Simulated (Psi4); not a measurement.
# CAM-B3LYP/6-31G(d) (spherical functions) run of C2H5AlO (SMILES [CH3][Al]1[CH2][O]1)

Aim: the energy change on altering one bond length of C2H5AlO at CAM-B3LYP/6-31G* (spherical functions), from 2 runs. 

Program for the calculation: Psi4 1.11.

3 further runs of the same task are left out: 3 set aside as unsound or not needed.

## 1. The molecule

C2H5AlO: 9 atoms, total charge 0, spin state singlet. SMILES: `[CH3][Al]1[CH2][O]1`. Geometry: relaxed at PBE0-D4/def2-TZVP.

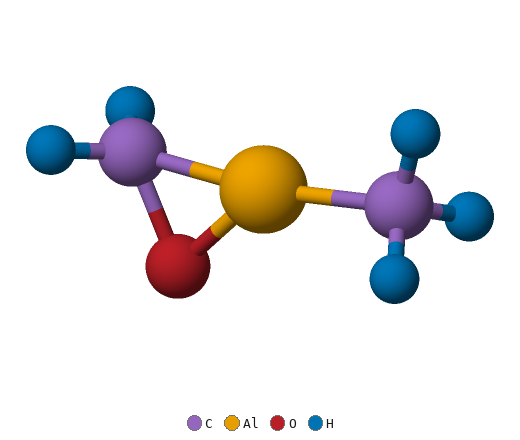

Viewed from a chosen angle; carbon purple, aluminium amber, oxygen red, hydrogen blue.

## 2. Energy and forces at CAM-B3LYP/6-31G(d) (spherical functions)

File calc.dat:

```
memory 2200 mb

molecule {
  C     -0.670900     1.320200    -1.081500
  Al     0.051300    -0.076700     0.044200
  C      0.678700    -1.280200     1.349300
  O      0.789300    -1.609500    -0.097900
  H      0.039700     1.575000    -1.872100
  H     -0.900200     2.226000    -0.517500
  H     -1.591200     0.976800    -1.562100
  H      0.038500    -1.980500     1.887700
  H      1.653200    -1.197400     1.832800
  symmetry c1
}

set basis 6-31G*
set reference rks
set puream true
set e_convergence 1e-09
set d_convergence 1e-08
set scf_type pk
set dft_radial_points 99
set dft_spherical_points 590

energy_value, wavefunction = gradient("cam-b3lyp", return_wfn=True)
oeprop(wavefunction, "WIBERG_LOWDIN_INDICES", "MULLIKEN_CHARGES", "MAYER_INDICES", title="CAM-B3LYP")
```

Started as:

```bash
$ psi4 -i calc.dat -o calc.out -n 1
```

calc.out:

```text
[...]
  Running in c1 symmetry.
[...]
  Nuclear repulsion =  145.500629802387095
[...]
  Multiplicity = 1
[...]
  Nalpha       = 19
  Nbeta        = 19
[...]
    Number of basis functions: 70
[...]
   @RKS iter   1:  -396.38657681238624   -5.28662e-01   1.22527e-02 ADIIS/DIIS
[...]
   @RKS iter  12:  -396.75477430496585   -8.86757e-12   6.19336e-09 DIIS
[...]
    Orbital Energies [Eh]
    ---------------------
    Doubly Occupied:
       1A    -56.100714     2A    -19.170965     3A    -10.261272
       4A    -10.249279     5A     -4.203205     6A     -2.759688
       7A     -2.754464     8A     -2.751893     9A     -1.025014
      10A     -0.780904    11A     -0.685660    12A     -0.487080
      13A     -0.483387    14A     -0.480802    15A     -0.476769
      16A     -0.439488    17A     -0.381625    18A     -0.316112
      19A     -0.270532
[...]
  @RKS Final Energy:  -396.75477430496585
   => Energetics <=
    Nuclear Repulsion Energy =            145.5006298023870954
    One-Electron Energy =                -836.0077418999245538
    Two-Electron Energy =                 323.3815253552626814
    DFT Exchange-Correlation Energy =     -29.6291875626911576
    Empirical Dispersion Energy =           0.0000000000000000
    VV10 Nonlocal Energy =                  0.0000000000000000
    Total Energy =                       -396.7547743049658493
[...]
 Multipole Moments:
 ------------------------------------------------------------------------------------
     Multipole            Electronic (a.u.)      Nuclear  (a.u.)        Total (a.u.)
 ------------------------------------------------------------------------------------
 L = 1.  Multiply by 2.5417464519 to convert [e a0] to [Debye]
 Dipole X            :          0.8933502           -1.4534531           -0.5601029
 Dipole Y            :         -1.7617755            2.9078582            1.1460827
 Dipole Z            :          0.3286165           -0.3945048           -0.0658883
 Magnitude           :                                                    1.2773262
[...]
  -Total Gradient:
     Atom            X                  Y                   Z
    ------   -----------------  -----------------  -----------------
       1       -0.000185467100     0.000543469569    -0.000199415924
       2        0.002305057955    -0.004822104477     0.001708555260
       3       -0.000335877299     0.000443295883    -0.003158142278
       4       -0.001926270658     0.004033781660     0.000841396612
       5       -0.000149908327    -0.000637164053     0.000875415210
       6        0.000302648840    -0.001084178115    -0.000243529242
       7        0.000823756472    -0.000241492823     0.000739426633
       8       -0.000225395552     0.000969728925    -0.000286778973
       9       -0.000594650975     0.000763453669    -0.000263835053
[...]
  Mulliken Charges: (a.u.)
   Center  Symbol    Alpha    Beta     Spin     Total
       1     C     3.35827  3.35827  0.00000 -0.71655
       2    AL     6.19795  6.19795  0.00000  0.60410
       3     C     3.08692  3.08692  0.00000 -0.17383
       4     O     4.28220  4.28220  0.00000 -0.56439
       5     H     0.40488  0.40488  0.00000  0.19023
       6     H     0.40627  0.40627  0.00000  0.18745
       7     H     0.40587  0.40587  0.00000  0.18827
       8     H     0.42883  0.42883  0.00000  0.14235
       9     H     0.42882  0.42882  0.00000  0.14237
   Total alpha = 19.00000, Total beta = 19.00000, Total charge = -0.00000
[...]
```

Run time: 43 s. Hardware: 1 thread of AMD EPYC 7R43 (Zen 3), shared host; peak memory 1.1 GiB.

## 3. The distorted shape: a single-point energy at CAM-B3LYP/6-31G(d) (spherical functions)

File c2h5alo.xyz:

```xyz
9
C2H5AlO
C     -0.556249     0.867297    -1.363502
Al     0.165951    -0.529603    -0.237802
C      0.793351    -1.733103     1.067298
O      0.903951    -2.062403    -0.379902
H      0.154351     1.122097    -2.154102
H     -0.900200     2.226000    -0.517500
H     -1.476549     0.523897    -1.844102
H      0.153151    -2.433403     1.605698
H      1.767851    -1.650303     1.550798
```

File job.py:

```python
import psi4

psi4.set_memory(2200000000)
psi4.set_num_threads(1)
psi4.set_output_file('c2h5alo.out', False)

with open('c2h5alo.xyz') as f:
    atoms = ''.join(f.readlines()[2:])
mol = psi4.geometry('0 1\n' + atoms + 'symmetry c1\nno_reorient\nno_com')

options = {'basis': '6-31G*', 'puream': True, 'e_convergence': 1e-09, 'd_convergence': 1e-08, 'scf_type': 'pk', 'dft_radial_points': 99, 'dft_spherical_points': 590}
psi4.set_options(options)

e_tot, wfn = psi4.energy('cam-b3lyp', return_wfn=True)
psi4.oeprop(wfn, 'MULLIKEN_CHARGES', 'QUADRUPOLE', 'DIPOLE')
print('E =', round(e_tot, 9))
```

Started as:

```bash
$ python job.py
```

c2h5alo.out:

```text
[...]
  Running in c1 symmetry.
[...]
  Nuclear repulsion =  143.873077679218937
[...]
  Multiplicity = 1
[...]
  Nalpha       = 19
  Nbeta        = 19
[...]
    Number of basis functions: 70
[...]
   @RKS iter   1:  -396.28124036053657   -6.24332e-01   1.23595e-02 DIIS/ADIIS
[...]
   @RKS iter  13:  -396.67770168687053   -1.19371e-12   2.87846e-09 DIIS
[...]
    Orbital Energies [Eh]
    ---------------------
    Doubly Occupied:
       1A    -56.105591     2A    -19.173666     3A    -10.291982
       4A    -10.262517     5A     -4.207631     6A     -2.764171
       7A     -2.758815     8A     -2.756412     9A     -1.027473
      10A     -0.762035    11A     -0.687158    12A     -0.491944
      13A     -0.485411    14A     -0.479697    15A     -0.443080
      16A     -0.418094    17A     -0.375251    18A     -0.318424
      19A     -0.272226
[...]
  @RKS Final Energy:  -396.67770168687053
   => Energetics <=
    Nuclear Repulsion Energy =            143.8730776792189374
    One-Electron Energy =                -832.6580521197186044
    Two-Electron Energy =                 321.6369450138656134
    DFT Exchange-Correlation Energy =     -29.5296722602364348
    Empirical Dispersion Energy =           0.0000000000000000
    VV10 Nonlocal Energy =                  0.0000000000000000
    Total Energy =                       -396.6777016868705346
[...]
 Multipole Moments:
 ------------------------------------------------------------------------------------
     Multipole            Electronic (a.u.)      Nuclear  (a.u.)        Total (a.u.)
 ------------------------------------------------------------------------------------
 L = 1.  Multiply by 2.5417464519 to convert [e a0] to [Debye]
 Dipole X            :        -20.3812107           19.8613750           -0.5198358
 Dipole Y            :         55.4049082          -54.4063698            0.9985384
 Dipole Z            :         17.3687278          -17.5122318           -0.1435041
 Magnitude           :                                                    1.1348575
 L = 2.  Multiply by 1.3450342976 to convert [e a0^2] to [Debye ang]
 Quadrupole XX       :        -89.1402970           66.7470655          -22.3932315
 Quadrupole XY       :        121.6158623         -118.1871202            3.4287421
[...]
  Mulliken Charges: (a.u.)
   Center  Symbol    Alpha    Beta     Spin     Total
       1     C     3.30016  3.30016  0.00000 -0.60032
       2    AL     6.20058  6.20058  0.00000  0.59884
       3     C     3.08722  3.08722  0.00000 -0.17443
       4     O     4.28127  4.28127  0.00000 -0.56254
       5     H     0.40308  0.40308  0.00000  0.19383
       6     H     0.46684  0.46684  0.00000  0.06632
       7     H     0.40402  0.40402  0.00000  0.19195
       8     H     0.42845  0.42845  0.00000  0.14310
       9     H     0.42837  0.42837  0.00000  0.14325
   Total alpha = 19.00000, Total beta = 19.00000, Total charge =  0.00000
```

Standard output:

```text
E = -396.677701687
```

Run time: 33 s. Hardware: 1 thread of AMD EPYC 7R43 (Zen 3), shared host; peak memory 1.1 GiB.

## 4. What came out

Level: CAM-B3LYP/6-31G* (spherical functions).

| quantity | value |
| --- | --- |
| first shape: total energy | -396.75477 Eh |
| first shape: dipole moment | 3.25 D |
| first shape: HOMO energy | -7.36 eV |
| first shape: LUMO energy | 0.61 eV |
| first shape: HOMO–LUMO gap | 7.97 eV |
| first shape: largest force on an atom | 0.289 eV/Å |
| distorted shape: total energy | -396.67770 Eh |
| distorted shape: dipole moment | 2.88 D |
| distorted shape: HOMO energy | -7.41 eV |
| distorted shape: LUMO energy | 0.11 eV |
| distorted shape: HOMO–LUMO gap | 7.52 eV |
| energy change with the C1–H6 bond stretched from 1.091 to 1.637 Å | 2.097 eV |

What this shows: With the C1–H6 bond stretched from 1.091 to 1.637 Å the energy rises by 2.10 eV (48 kcal/mol). The first shape isn't relaxed at this level, so the change isn't measured from a minimum. The largest force (first shape) is 0.29 eV/Å: the shape isn't a stationary point for this species at this level. Mulliken charges (first shape) run from -0.72 on C1 to +0.60 on Al2. Mulliken charges (distorted shape) run from -0.60 on C1 to +0.60 on Al2.
